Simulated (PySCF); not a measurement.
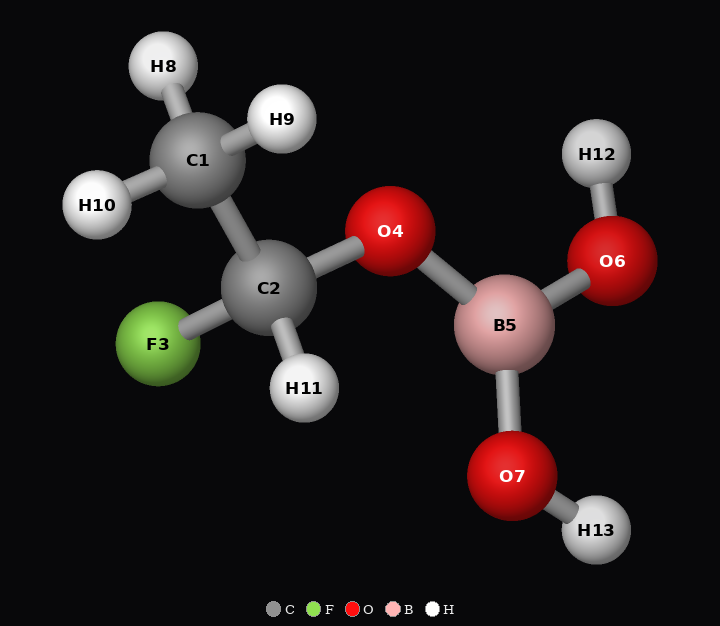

Computed geometry: GFN2-xTB optimisation. No frequency run is at hand to confirm it as a minimum. Properties computed with B3LYP/pcJ-1 indirect spin-spin coupling, non-relativistic, gas phase (PySCF 2.14.0). Isotopes: 11B, 13C, 19F, 1H, 17O.

Give the spin–spin coupling constants of these pairs, with the number of bonds between them: C2/F3, O4/B5, B5/O7, B5/O6, C2/B5, F3/H11, B5/H13, F3/H9, F3/H10, F3/H8.

```
   pair  bonds apart  J (Hz)
 C2, F3            1  −267.1
 O4, B5            1   −17.1
 B5, O7            1   −21.1
 B5, O6            1   −18.6
 C2, B5            2    −0.7
F3, H11            2    63.9
B5, H13            2    −1.7
 F3, H9            3    43.0
F3, H10            3     3.0
 F3, H8            3     9.6
```

Density functionals are unreliable for couplings to fluorine, so those rows may be far off.

The geometry is semi-empirical. Around B such bond lengths and angles can be off by a tenth of an ångström or more and by several degrees, and values that hang on the shape move with them.

Run time: the B3LYP/pcJ-1 indirect spin-spin coupling run behind this (13 atoms in its input) took 33 s of wall time on one thread (processor not recorded).
